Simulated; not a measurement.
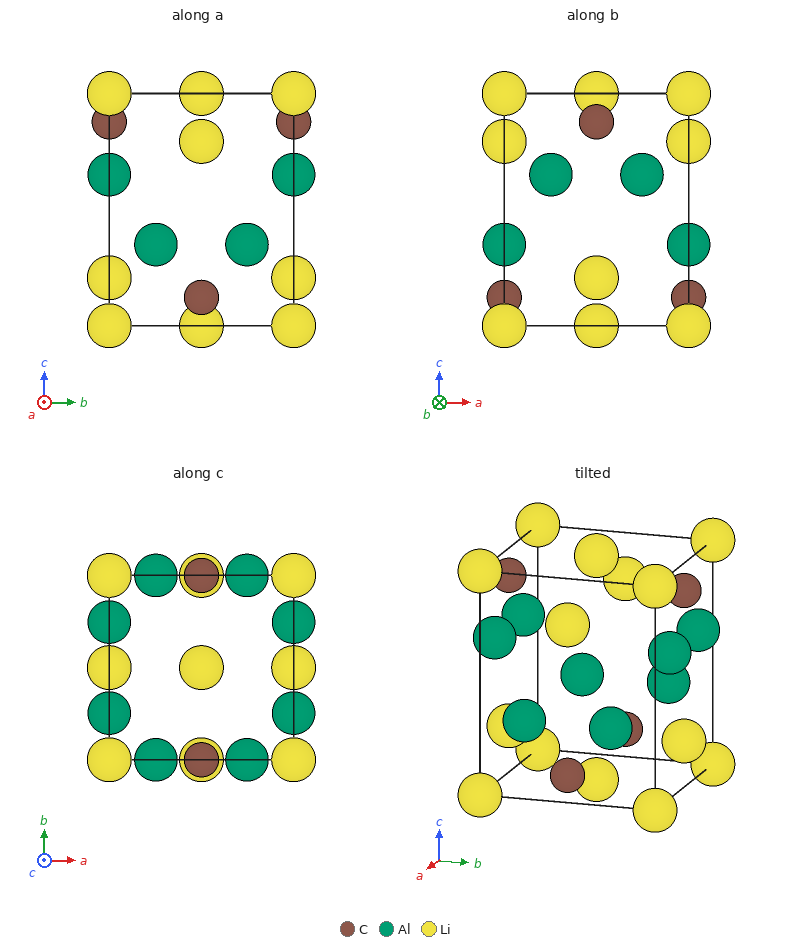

The crystal in a spheres-only representation, seen along the a axis, along the b axis, along the c axis and slightly off an axis. The wireframe shows the conventional unit cell.

Lattice parameters: a = 5.126 Å, b = 5.126 Å, c = 6.457 Å, α = 90.00°, β = 90.00°, γ = 90.00°. Put a along x and b in the xy plane.

Q: Convert the drawing into a POSCAR file, with free fractional coordinates to two decimals.

A:
```
C Al Li
1.0
     5.126    0.000    0.000
     0.000    5.126    0.000
     0.000    0.000    6.457
C Al Li
2 4 4
Direct
  0.50 0.00 0.88
  0.00 0.50 0.12
  0.75 0.00 0.65
  0.00 0.25 0.35
  0.25 0.00 0.65
  0.00 0.75 0.35
  0.50 0.50 0.00
  0.00 0.00 0.00
  0.00 0.50 0.79
  0.50 0.00 0.21
```

It goes back to a generated cell, made by putting these elements into a known structure type (the compound may or may not exist in this form). The picture shows the end point of a geometry optimisation with DFT, PAW plane waves, PBE.

Run time: the run behind this (10 atoms in its input) took 93 s (wall time) on 2 threads of Intel Xeon Platinum 8488C (Sapphire Rapids). The host was shared, and the program was a development build.
